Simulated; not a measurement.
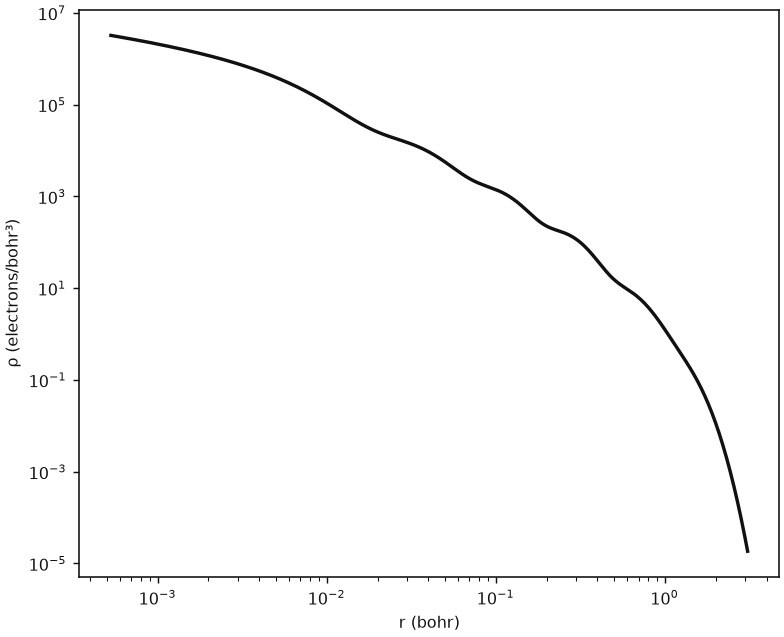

Am¹⁴⁺ (Z = 95, 81 electrons) in the configuration [Xe] 4f14 5d10 6s1 6p2 (high spin). Computed with the in-house radial solver: scalar-relativistic Kohn-Sham, r2SCAN, spin-polarised, spherical densities, finite nucleus.

```
Z 95
configuration [Xe] 4f14 5d10 6s1 6p2
relativity scalar-relativistic
functional r2scan,r2scan
spin polarised
nucleus finite rms 5.9048 fm
c 137.035999084
```

The plot shows the electron density ρ(r) on a logarithmic scale.

What does the plot show?

The density falls from 3.2×10⁶ electrons/bohr³ at the inner end (r = 0.00053 bohr) to 0.001 at r = 2.44 bohr, a common measure of the size of an atom or ion. The steps in the slope mark the shells; the radial density has its minima at 0.016, 0.071 and 0.20 bohr.

Timing: the run behind this took 0.43 s (wall time) on one thread (processor not recorded).
